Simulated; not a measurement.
C₃H₁₂BNO: several calculations on one system

Part 1: Relaxation

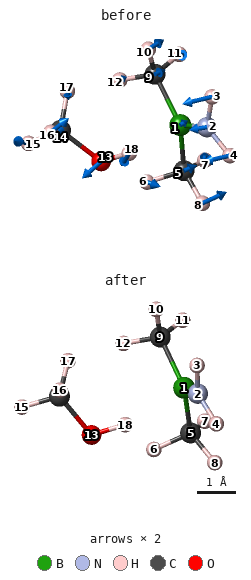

The structure of C3H12BNO before (top) and after (bottom) a relaxation, at one scale. The blue arrows give the displacements, 2 times their true length.

The picture is a ball-and-stick view, seen at a tilt.

The run was meant to prepare an end point of a later path (reaction) calculation, from a guessed geometry; whether the relaxed structure still is that end point isn't judged here.

Method: RKS B3LYP-D4/6-31G*.

Input file:
```yaml
crystal:
  periodic: [false, false, false]
  atoms:
    - { symbol: B, position_ang: [0.03959, 0.212745, 0.079716] }
    - { symbol: "N", position_ang: [-0.09337, 0.337161, 1.554084] }
    - { symbol: H, position_ang: [-0.991062, 0.434645, 2.009903] }
    - { symbol: H, position_ang: [0.686071, 0.605892, 2.140374] }
    - { symbol: C, position_ang: [1.466374, 0.382047, -0.57429] }
    - { symbol: H, position_ang: [1.678968, -0.450709, -1.253409] }
    - { symbol: H, position_ang: [1.498109, 1.30001, -1.180021] }
    - { symbol: H, position_ang: [2.287161, 0.438931, 0.151823] }
    - { symbol: C, position_ang: [-1.287988, 0.101135, -0.773029] }
    - { symbol: H, position_ang: [-2.163623, -0.220801, -0.194217] }
    - { symbol: H, position_ang: [-1.531932, 1.086299, -1.198475] }
    - { symbol: H, position_ang: [-1.172864, -0.580976, -1.622819] }
    - { symbol: O, position_ang: [0.360778, -2.372521, 0.342787] }
    - { symbol: C, position_ang: [-0.697535, -3.267457, 0.044243] }
    - { symbol: H, position_ang: [-0.362395, -3.893574, -0.792049] }
    - { symbol: H, position_ang: [-0.937566, -3.930974, 0.891984] }
    - { symbol: H, position_ang: [-1.618081, -2.74337, -0.26416] }
    - { symbol: H, position_ang: [0.131765, -1.871885, 1.162057] }
basis:
  gaussian: { orbitals: "6-31G*" }
hamiltonian:
  xc: b3lyp
  dispersion: d4
relax:
  f_tol: 0.03
  max_steps: 50
```

Run as
```bash
dft run input.yaml --threads 4 --pin off --max-ram 5120MiB --backend cpu --events-out ev --progress --plain --runs-dir out
```

Question: Summarise the run.

Answer: After 10 geometry steps the energy has fallen by 15.4 kJ/mol. Largest force component: 1.9 eV/Å at the start, 0.018 eV/Å at the end. H15 moves most after the best rigid fit: 0.50 Å. By element the largest moves are H 0.50 Å, O 0.36 Å, N 0.25 Å, C 0.20 Å, B 0.13 Å. Some distances before and after: B1–N2 1.486 → 1.416 Å, O13–H18 0.987 → 0.974 Å. Bond angles that change, for instance: B1–C5–H6 110.5° → 108.4°. Among other motions, groups turn about B1–C5 by about 20°.

Limits of the set-up: the start holds two separate molecules, 2.3 Å apart at their closest, whose relative position is a soft coordinate.

Part 2: Relaxation

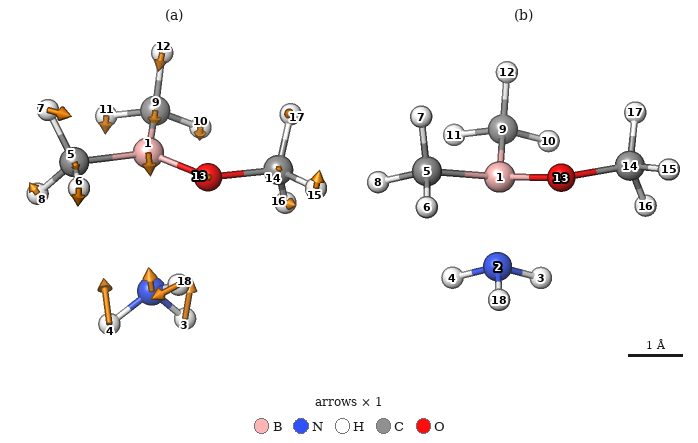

The structure of C₃H₁₂BNO before (left) and after (right) a relaxation, at one scale. The orange arrows give the displacements, at their true length.

The picture is a ball-and-stick view, seen face on.

The run was meant to prepare an end point of a later path (reaction) calculation, from a guessed geometry; whether the relaxed structure still is that end point isn't judged here.

All numbers below come from RKS B3LYP-D4/6-31G* in the program. Set-up: no spin polarisation; force threshold 0.03 eV/Å; at most 50 steps.

> What changed between the two?

The energy falls by 0.185 eV in 17 accepted moves (19 points after the start). Largest force component: 0.63 eV/Å at the start, 0.016 eV/Å at the end. The line search rejected the trial steps at points 2, 8 of the run, counted from 0. The atom that moves furthest after the best rigid fit is H4 (1.00 Å). By element the largest moves are H 1.00 Å, N 0.51 Å, B 0.47 Å, C 0.36 Å, O 0.09 Å. Some distances before and after: B1–N2 2.750 → 1.781 Å, B1–O13 1.393 → 1.437 Å, B1–C5 1.579 → 1.611 Å, B1–C9 1.585 → 1.617 Å. Bond angles that change, for instance: C5–B1–C9 122.0° → 116.3°, C5–B1–O13 115.3° → 110.8°, C9–B1–O13 122.3° → 118.3°. Cost: 75 s on 4 threads of Intel(R) Xeon(R) Platinum 8259CL CPU @ 2.50GHz (Skylake/Cascade Lake), with other jobs on the host, peak memory 0.34 GiB.

Limits of the set-up: the start holds two separate molecules, 2.2 Å apart at their closest, whose relative position is a soft coordinate.

Part 3: Path

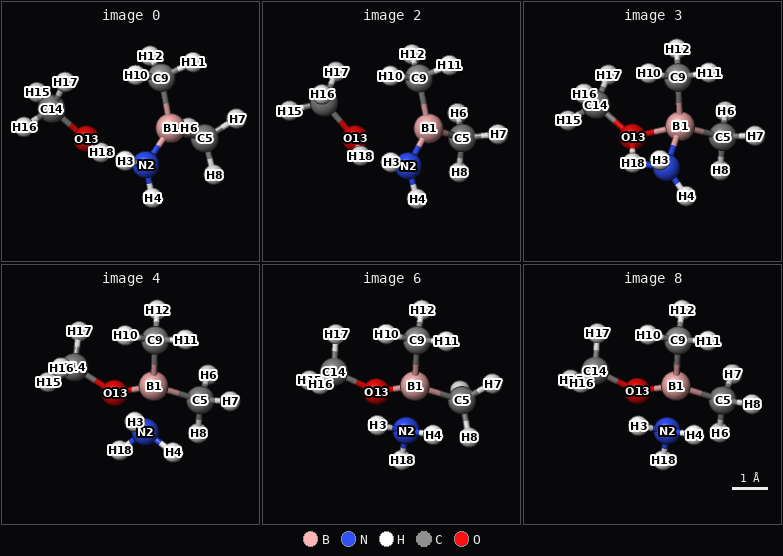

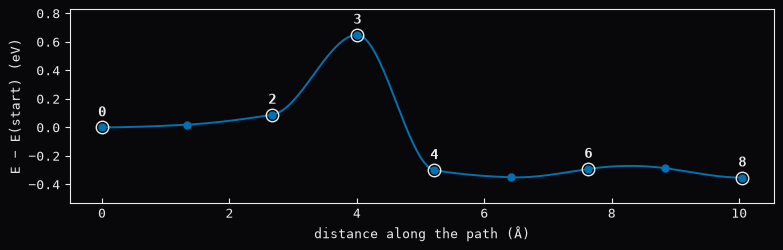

NEB run on C₃H₁₂BNO. Images are numbered from 0 (start) to 8 (end). A ball-and-stick model, seen from a free direction.

All numbers below come from an electronic-structure code, RKS B3LYP-D4/6-31G*. Run with 7 movable images; climbing image; force threshold 0.05 eV/Å; iteration limit 60; starting path through a guess of the saddle point.

Question: Describe the mechanism and the energy profile.

Answer: Forward barrier 0.65 eV, backward barrier 1.00 eV, with image 3 at the top; the reaction energy is −0.35 eV. The profile has 2 maxima (images 3, 7) with a dip at image 5 (−0.35 eV), so the process runs in steps. The path has more than one stage, and so few images may leave a stage unresolved. Breaking: O13–H18 (0.97 → 1.18 at the top → 2.64 Å). Forming: B1–O13 (3.09 → 1.67 at the top → 1.44 Å), N2–H18 (2.13 → 1.36 at the top → 1.02 Å). The band converged in 23 iterations. The largest component of the band force went from 11 to 0.041 eV/Å. The climbing image converged on the top of the path. Its vibrational analysis gives one imaginary mode (1202i cm⁻¹), as a transition state must have.
